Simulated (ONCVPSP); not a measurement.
**Run report: La, pseudopotential generation**

System: lanthanum (La, Z = 57), core [Kr] 4d10, reference valence 4f1 5s2 5p6 6s2, valence charge 11.
Method: ONCV potential, PBEsol, scalar-relativistic, made with ONCVPSP 4.0.1.

**Input file**
```
# ATOM AND REFERENCE CONFIGURATION
# atsym  z   nc   nv     iexc    psfile
  La 57.00    9    4  -116133      upf
#
#   n    l    f
    1    0    2.00
    2    0    2.00
    2    1    6.00
    3    0    2.00
    3    1    6.00
    3    2   10.00
    4    0    2.00
    4    1    6.00
    4    2   10.00
    4    3    1.00
    5    0    2.00
    5    1    6.00
    6    0    2.00
#
# PSEUDOPOTENTIAL AND OPTIMIZATION
# lmax
    3
#
#   l,   rc,      ep,       ncon, nbas, qcut
    0    2.30    0.00    4    7    4.50
    1    3.05    0.00    4    8    5.30
    2    2.70    0.25    4    8    3.10
    3    1.30    0.00    4    8   13.20
#
# LOCAL POTENTIAL
# lloc, lpopt,  rc(5),   dvloc0
    4    1    1.10    1.00
#
# VANDERBILT-KLEINMAN-BYLANDER PROJECTORs
# l, nproj, debl
    0    2    2.90
    1    2    0.80
    2    2    3.80
    3    1    1.40
#
# MODEL CORE CHARGE
# icmod, fcfact, rcfact
    3    3.50    1.25
#
# LOG DERIVATIVE ANALYSIS
# epsh1, epsh2, depsh
   -3.00    5.00    0.02
#
# OUTPUT GRID
# rlmax, drl
    6.00    0.01
#
# TEST CONFIGURATIONS
# ncnf
    4
# nvcnf
#   n    l    f
    5
    4    3    0.00
    5    0    2.00
    5    1    6.00
    6    0    2.00
    5    2    1.00
#
    5
    4    3    0.00
    5    0    2.00
    5    1    6.00
    6    0    1.00
    5    2    1.00
#
    5
    4    3    0.00
    5    0    2.00
    5    1    6.00
    6    0    0.00
    5    2    1.00
#
    5
    4    3    0.00
    5    0    2.00
    5    1    6.00
    6    0    1.00
    5    2    2.00
#
```

Command:
```bash
oncvpsp.x < La.dat > La.out
```

**Log (extracts)**
```
ONCVPSP  (Optimized Norm-Conservinng Vanderbilt PSeudopotential)
scalar-relativistic version 4.0.1

ONCVPSP  (Optimized Norm-Conservinng Vanderbilt PSeudopotential)
scalar-relativistic version 4.0.1 03/01/2019

While it is not required under the terms of the GNU GPL, it is
suggested that you cite D. R. Hamann, Phys. Rev. B 88, 085117 (2013)
in any publication utilizing these pseudopotentials.

LXC   Exchange
LXC     Perdew, Burke & Ernzerhof SOL (GGA)
LXC   Correlation
LXC     Perdew, Burke & Ernzerhof SOL (GGA)

sratom123: lschfb convergence ERROR n,l,iter=   4   3   4
```

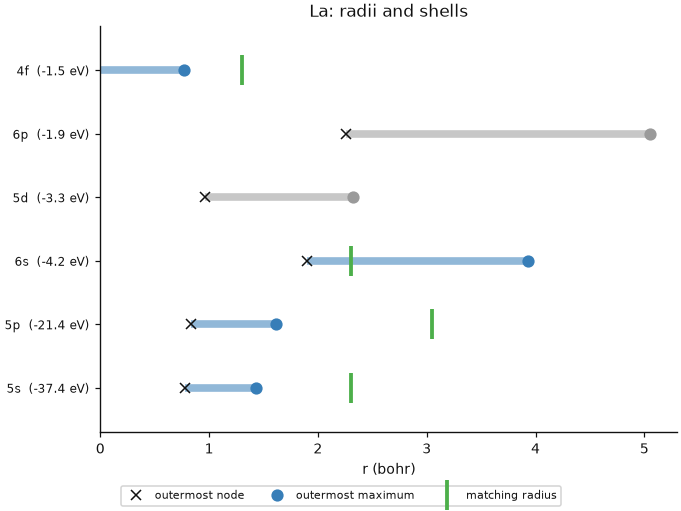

Outer shells of the all-electron reference atom: each bar runs from the outermost node (or the nucleus) to the outermost maximum of u(r); the tick is the radius chosen for the pseudo-wave. Shells without a tick have no pseudo-wave of their own. Levels, nodes and maxima are from ld1.x, scalar-relativistic.

- Radii against the shells: 5s: 2.30 bohr, outside the maximum; 5p: 3.05 bohr, outside the maximum; 6s: 2.30 bohr, between node and maximum; 4f: 1.30 bohr, outside the maximum.

**What the run reported**

```tsv
quantity	value
outcome	refused by the program
hardware	1 CPU thread, shared host
```

**What went wrong**

The generator stopped with the message “sratom123: lschfb convergence ERROR n,l,iter= 4 3 4”. In words: the all-electron bound-state solver failed for one shell.

The ONCVPSP run behind this lasted 0.06 s of wall time on one thread (processor not recorded).
